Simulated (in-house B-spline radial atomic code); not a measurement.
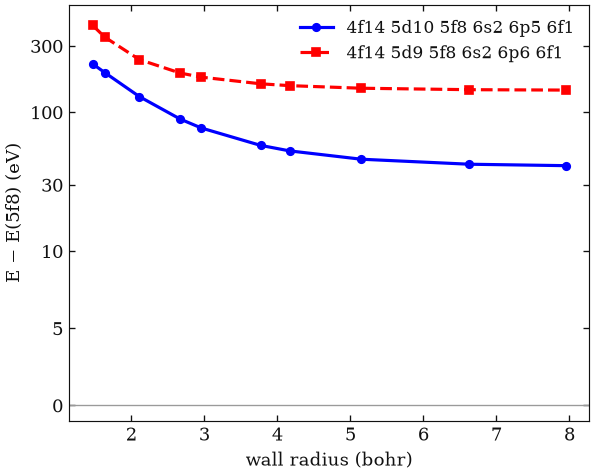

System: the Bk³⁺ ion, configuration [Rn] 5f8 (high spin). It is put inside a hard spherical wall of varying radius. Method: scalar-relativistic (spin-free one-electron X2C) Hartree-Fock, spin-polarised, average of configuration, Fermi nucleus, hard spherical wall, basis-set limit; computed with an in-house B-spline radial code. The plot shows the energy of other fillings against the starting one at the same radius, on a scale that is linear within ±10 eV and logarithmic beyond.

Q: Does confinement change the order of these fillings?

A: Against 5f8: 4f14 5d10 5f8 6s2 6p5 6f1 lies 41.2 eV above it at 7.95 bohr and never crosses it, ending at 222.8 eV at 1.47 bohr; 4f14 5d9 5f8 6s2 6p6 6f1 lies 144.2 eV above it at 7.95 bohr and never crosses it, ending at 422.2 eV at 1.47 bohr. At the tightest wall the lowest of the fillings run is 5f8; others weren't tried.

Timing: 30 timed runs behind this took 0.27 to 0.54 s of wall time each (median 0.38 s), on one thread (processor not recorded).
